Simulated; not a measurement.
# Geometry relaxation of CH$_{6}$FGe

- system: CH$_{6}$FGe, multiplicity 2
- method: UKS PBE0/def2-SVP

The input holds or restrains some coordinates. It belongs to a series of runs on one base structure; here: pulled along the bonds that form and break, towards end A. Figures and captions count atoms from 1; the log counts them from 0 in places.

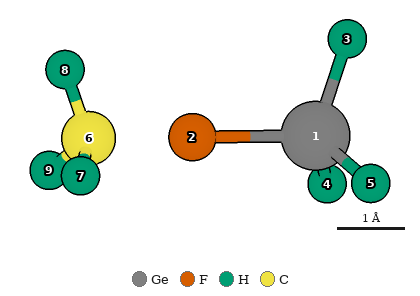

**Figure 1.** The input geometry (ball-and-stick view, seen at a tilt; atoms are numbered from 1 in the order of the input). Sticks mark near contacts.

### Input file
```yaml
crystal:
  periodic: [false, false, false]
  atoms:
    - { symbol: Ge, position_ang: [0.0, 0.0, 0.0] }
    - { symbol: F, position_ang: [0.0, 0.0, 1.93] }
    - { symbol: H, position_ang: [1.4616, 0.0, -0.5162] }
    - { symbol: H, position_ang: [-0.73, 1.2648, -0.5162] }
    - { symbol: H, position_ang: [-0.73, -1.2648, -0.5162] }
    - { symbol: C, position_ang: [0.0, 0.0, 3.56] }
    - { symbol: H, position_ang: [-0.5653, -0.8805, 3.9305] }
    - { symbol: H, position_ang: [1.0452, -0.0494, 3.9305] }
    - { symbol: H, position_ang: [-0.4798, 0.9298, 3.9305] }
magnetization:
  spin_polarized: true
  initial_magnetization: 1
basis:
  gaussian: { orbitals: def2-SVP }
hamiltonian:
  xc: pbe0
relax:
  f_tol: 0.15
  max_steps: 25
  restrain:
    - { distance: [1, 5], at: 2.53, k: 30.0 }
    - { distance: [0, 1], at: 1.68, k: 30.0 }
```

Command:
```bash
dft run input.yaml --threads 4 --pin off --max-ram 5120MiB --backend cpu --events-out ev --progress --plain --runs-dir out
```

### Output
```
The last accepted step is kept in [file] (removed where the run ends without a failure and the disk answers)
Engine: dft, aarch64-unknown-linux-gnu
Functional definition: PBE0
  parameter a = 0.25
  parameter kappa = 0.804
  parameter beta = 0.06672455060314922
  exchange = (1 - a)*pbe_x(kappa = kappa, mu = beta*pi^2/3) + a*exact_x
  correlation = pbe_c(beta = beta)
979 factors; integrals over basis functions are off by at most 3.4e-4 eV
mean field evaluation 1: about -60342.0249 eV, gradient 2.7e1 eV
mean field evaluation 2: about -60338.2731 eV, gradient 3.9e1 eV
mean field evaluation 4: about -60345.3716 eV, gradient 2.1e0 eV
mean field evaluation 8: about -60345.4050 eV, gradient 1.3e-1 eV
mean field evaluation 16: about -60345.4051 eV, gradient 6.9e-5 eV
mean field -60345.40510435 eV, -2217.6527340000 hartree, gradient 6.9e-5 eV, S^2 0.757041; 0 other end points of the search recorded, 0 dependent functions left out
the calculation of the forces begins
reference -60345.40513355 eV, -2217.6527350733 hartree; 27, 26 occupied and 63, 64 virtual orbitals, 979 factors
relax step   1: F+E_penalty+E_count = -60345.40510435 eV  Δ(F+E_penalty+E_count) = +0.000e0 eV  max|allowed force component| = 2.942e0 eV/Å  E_restraint = 13.08750000 eV  max|allowed force component, restraints' pulls added| = 3.414e1 eV/Å  Δτ_max = 0.0000 Å  (28 SCF iters, accepted)
  distance F 1 - C 5 = 1.6300 Å
  distance Ge 0 - F 1 = 1.9300 Å
these checks for a lower state are left out or cut short: starts, cluster_reference, orbital_swaps, neighbouring_geometries, increment
979 factors; integrals over basis functions are off by at most 5.3e-4 eV
mean field -60346.37887222 eV, -2217.6885193093 hartree, gradient 2.1e-5 eV, S^2 0.754657; 0 other end points of the search recorded, 0 dependent functions left out
the calculation of the forces begins
reference -60346.37890125 eV, -2217.6885203761 hartree; 27, 26 occupied and 63, 64 virtual orbitals, 979 factors
relax step   2: F+E_penalty+E_count = -60346.37887222 eV  Δ(F+E_penalty+E_count) = -9.738e-1 eV  max|allowed force component| = 2.607e0 eV/Å  E_restraint = 4.34692756 eV  max|allowed force component, restraints' pulls added| = 2.182e1 eV/Å  Δτ_max = 0.1926 Å  (36 SCF iters, accepted)
  distance F 1 - C 5 = 2.0047 Å
  distance Ge 0 - F 1 = 1.7977 Å
these checks for a lower state are left out or cut short: starts, cluster_reference, orbital_swaps, neighbouring_geometries, increment
979 factors; integrals over basis functions are off by at most 8.8e-4 eV
mean field evaluation 32: about -60346.6697 eV, gradient 2.2e-5 eV
mean field -60346.66965099 eV, -2217.6992052321 hartree, gradient 2.2e-5 eV, S^2 0.754560; 0 other end points of the search recorded, 0 dependent functions left out
the calculation of the forces begins
reference -60346.66968053 eV, -2217.6992063175 hartree; 27, 26 occupied and 63, 64 virtual orbitals, 979 factors
relax step   3: F+E_penalty+E_count = -60346.66965099 eV  Δ(F+E_penalty+E_count) = -2.908e-1 eV  max|allowed force component| = 4.604e0 eV/Å  E_restraint = 0.32446227 eV  max|allowed force component, restraints' pulls added| = 6.281e0 eV/Å  Δτ_max = 0.1949 Å  (35 SCF iters, accepted)
  distance F 1 - C 5 = 2.3940 Å
  distance Ge 0 - F 1 = 1.6241 Å
these checks for a lower state are left out or cut short: starts, cluster_reference, orbital_swaps, neighbouring_geometries, increment
979 factors; integrals over basis functions are off by at most 7.7e-4 eV
mean field -60347.00002612 eV, -2217.7113462941 hartree, gradient 7.2e-6 eV, S^2 0.754514; 0 other end points of the search recorded, 0 dependent functions left out
the calculation of the forces begins
reference -60347.00005626 eV, -2217.7113474017 hartree; 27, 26 occupied and 63, 64 virtual orbitals, 979 factors
relax step   4: F+E_penalty+E_count = -60347.00002612 eV  Δ(F+E_penalty+E_count) = -3.304e-1 eV  max|allowed force component| = 1.529e0 eV/Å  E_restraint = 0.00637776 eV  max|allowed force component, restraints' pulls added| = 9.196e-1 eV/Å  Δτ_max = 0.1785 Å  (31 SCF iters, accepted)
  distance F 1 - C 5 = 2.5332 Å
  distance Ge 0 - F 1 = 1.7004 Å
these checks for a lower state are left out or cut short: starts, cluster_reference, orbital_swaps, neighbouring_geometries, increment
979 factors; integrals over basis functions are off by at most 7.4e-4 eV
mean field -60347.02584914 eV, -2217.7122952726 hartree, gradient 1.5e-5 eV, S^2 0.754466; 0 other end points of the search recorded, 0 dependent functions left out
the calculation of the forces begins
reference -60347.02587926 eV, -2217.7122963796 hartree; 27, 26 occupied and 63, 64 virtual orbitals, 979 factors
relax step   5: F+E_penalty+E_count = -60347.02584914 eV  Δ(F+E_penalty+E_count) = -2.582e-2 eV  max|allowed force component| = 1.045e0 eV/Å  E_restraint = 0.02130356 eV  max|allowed force component, restraints' pulls added| = 3.756e-2 eV/Å  Δτ_max = 0.0219 Å  (33 SCF iters, accepted)
  distance F 1 - C 5 = 2.5440 Å
  distance Ge 0 - F 1 = 1.7150 Å
```

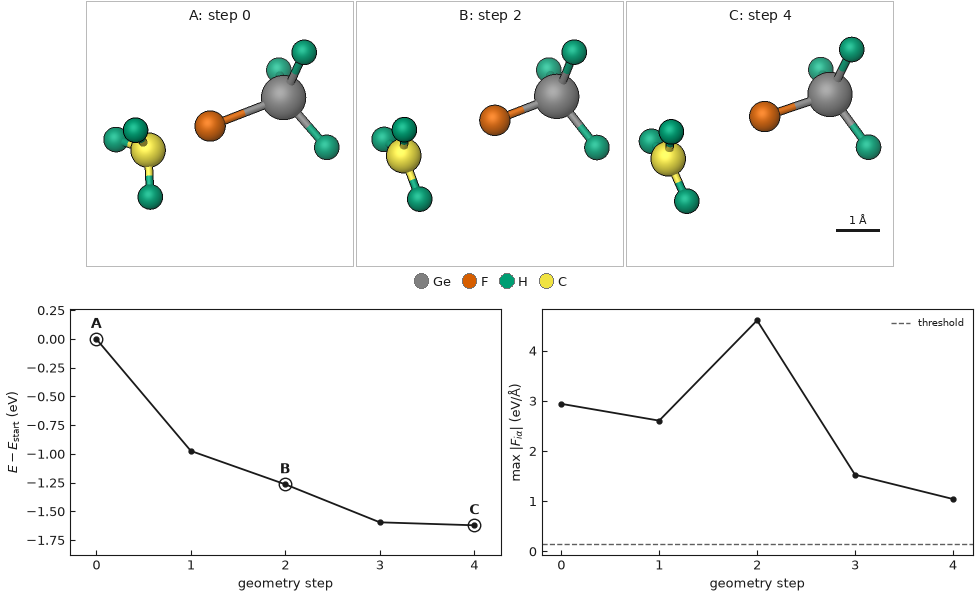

**Figure 2.** Frames of the restrained relaxation (ball-and-stick view, seen at a tilt) above the curves, on which the letters mark them (the first geometry is step 0 here and step 1 in the log).

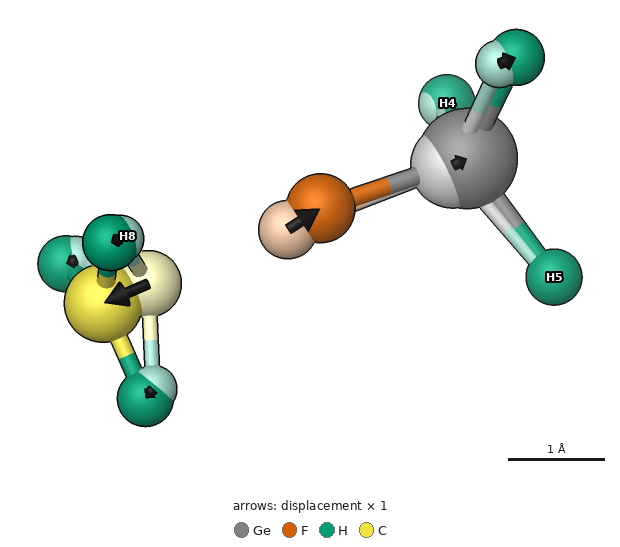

**Figure 3.** Start (faint) and end (solid) with the displacements as black arrows, at true length (ball-and-stick view, seen at a tilt). The two geometries are laid on each other by the best rigid fit. C6 moves most after the best rigid fit: 0.52 Å. Largest moves by element: C 0.52 Å, F 0.41 Å, H 0.20 Å, Ge 0.17 Å. Among the contacts that change: Ge1–F2 1.930 → 1.715 Å, C6–H7 1.110 → 1.089 Å, Ge1–H3 1.550 → 1.536 Å. Among the angles that change: H7–C6–H8 109.4° → 119.8°, H3–Ge1–H4 109.5° → 112.0°, F2–Ge1–H3 109.5° → 107.2°. Over 4 geometry steps the energy falls by 1.621 eV. Largest force component: 2.9 eV/Å at the start, 1 eV/Å at the end. (Atoms are counted from 1 in the order of the input.)

```
979 factors; integrals over basis functions are off by at most 7.4e-4 eV
mean field -60347.02584914 eV, -2217.7122952726 hartree, gradient 1.5e-5 eV, S^2 0.754466; 1 other end points of the search recorded, 0 dependent functions left out
the calculation of the forces begins
reference -60347.02587926 eV, -2217.7122963796 hartree; 27, 26 occupied and 63, 64 virtual orbitals, 979 factors
Total energy: -60347.02587926 eV, -2217.7122963796 hartree
Atom 0 at     0.020292     0.001837    -0.166424 Å, force    -0.108453    -0.007642    -1.044777 eV/Å
Atom 1 at     0.136118     0.010050     1.544630 Å, force     0.104275     0.007682     0.608756 eV/Å
Atom 2 at     1.453611     0.000654    -0.717294 Å, force     0.016088     0.000889     0.006570 eV/Å
Atom 3 at    -0.749108     1.268720    -0.569847 Å, force     0.007240     0.014424     0.004975 eV/Å
Atom 4 at    -0.745742    -1.271017    -0.557420 Å, force     0.006805    -0.013428     0.004741 eV/Å
Atom 5 at    -0.028329    -0.002431     4.083278 Å, force    -0.032000    -0.003357     0.456137 eV/Å
Atom 6 at    -0.618077    -0.917318     4.040741 Å, force    -0.002631    -0.006519    -0.012752 eV/Å
Atom 7 at     1.058324    -0.055980     4.042651 Å, force     0.011825    -0.000728    -0.011283 eV/Å
Atom 8 at    -0.525387     0.965384     4.032584 Å, force    -0.003149     0.008679    -0.012368 eV/Å
Dipole moment:    -0.020069    -0.001571    -0.478643 e Å
```

### Trajectory as extended XYZ (Å, eV, eV/Å), 5 frames, from step=1 to step=5
```
9
Properties=species:S:1:pos:R:3:forces:R:3 step=1 energy=-60345.40510
Ge    0.0000    0.0000    0.0000    0.0186   0.0000  -1.6622
F     0.0000    0.0000    1.9300   -0.0003   0.0000   0.3589
H     1.4616    0.0000   -0.5162   -0.1008  -0.0001   0.0584
H    -0.7300    1.2648   -0.5162    0.0413  -0.0715   0.0524
H    -0.7300   -1.2648   -0.5162    0.0412   0.0716   0.0524
C     0.0000    0.0000    3.5600    0.0015  -0.0016   2.9416
H    -0.5653   -0.8805    3.9305    0.1610   0.2512  -0.6006
H     1.0452   -0.0494    3.9305   -0.2985   0.0144  -0.6008
H    -0.4798    0.9298    3.9305    0.1360  -0.2639  -0.6001
9
Properties=species:S:1:pos:R:3:forces:R:3 step=2 energy=-60346.37887
Ge    0.0003    0.0000   -0.0603    0.0066   0.0000   0.2557
F     0.0000    0.0000    1.7374    0.0003   0.0000  -2.5320
H     1.4668    0.0000   -0.5221   -0.0114   0.0000   0.0742
H    -0.7328    1.2696   -0.5222    0.0023  -0.0032   0.0718
H    -0.7328   -1.2696   -0.5222    0.0022   0.0033   0.0718
C     0.0000    0.0000    3.7421    0.0006  -0.0006   2.6066
H    -0.5792   -0.9022    3.9601    0.0199   0.0312  -0.1828
H     1.0709   -0.0506    3.9601   -0.0372   0.0019  -0.1828
H    -0.4916    0.9527    3.9601    0.0167  -0.0325  -0.1826
9
Properties=species:S:1:pos:R:3:forces:R:3 step=3 energy=-60346.66965
Ge    0.0004    0.0000   -0.0811    0.0030   0.0000  -4.6040
F     0.0001    0.0000    1.5430   -0.0005   0.0000   4.2430
H     1.4670    0.0000   -0.5179    0.1199   0.0000  -0.1339
H    -0.7329    1.2699   -0.5180   -0.0612   0.1069  -0.1352
H    -0.7329   -1.2699   -0.5180   -0.0612  -0.1069  -0.1352
C     0.0000    0.0000    3.9370    0.0001   0.0001   0.9001
H    -0.5880   -0.9158    3.9626   -0.0115  -0.0177  -0.0449
H     1.0871   -0.0514    3.9626    0.0211  -0.0010  -0.0449
H    -0.4991    0.9671    3.9626   -0.0097   0.0186  -0.0449
9
Properties=species:S:1:pos:R:3:forces:R:3 step=4 energy=-60347.00003
Ge    0.0122    0.0017   -0.1602   -0.0012  -0.0036  -1.5288
F     0.1484    0.0114    1.5346    0.0973   0.0083   1.1105
H     1.4572    0.0014   -0.6961   -0.0858  -0.0016  -0.0349
H    -0.7496    1.2776   -0.5617    0.0092  -0.0509   0.0036
H    -0.7465   -1.2796   -0.5497    0.0104   0.0502   0.0063
C    -0.0302   -0.0034    4.0615   -0.0069   0.0319   0.5077
H    -0.6201   -0.9191    4.0499   -0.0070  -0.0022  -0.0236
H     1.0573   -0.0567    4.0230   -0.0222  -0.0023  -0.0193
H    -0.5270    0.9666    4.0316    0.0062  -0.0298  -0.0216
9
Properties=species:S:1:pos:R:3:forces:R:3 step=5 energy=-60347.02585
Ge    0.0203    0.0018   -0.1664   -0.1085  -0.0076  -1.0448
F     0.1361    0.0100    1.5446    0.1043   0.0077   0.6088
H     1.4536    0.0007   -0.7173    0.0161   0.0009   0.0066
H    -0.7491    1.2687   -0.5698    0.0072   0.0144   0.0050
H    -0.7457   -1.2710   -0.5574    0.0068  -0.0134   0.0047
C    -0.0283   -0.0024    4.0833   -0.0320  -0.0034   0.4561
H    -0.6181   -0.9173    4.0407   -0.0026  -0.0065  -0.0128
H     1.0583   -0.0560    4.0427    0.0118  -0.0007  -0.0113
H    -0.5254    0.9654    4.0326   -0.0031   0.0087  -0.0124
```

### Summary

```csv
quantity,value
outcome,converged under the restraints of the input
total energy,−60347.0259 eV
mean-field energy,−60347.0259 eV
⟨S²⟩,0.754
"largest force (length of the vector) at the end, held atoms and coordinates included",1.050 eV/Å
hardware,"4 threads of Arm Neoverse V1, 24 GiB of memory available, shared host"
wall time,10 s (CPU time 37 s)
peak memory,0.26 GiB
```
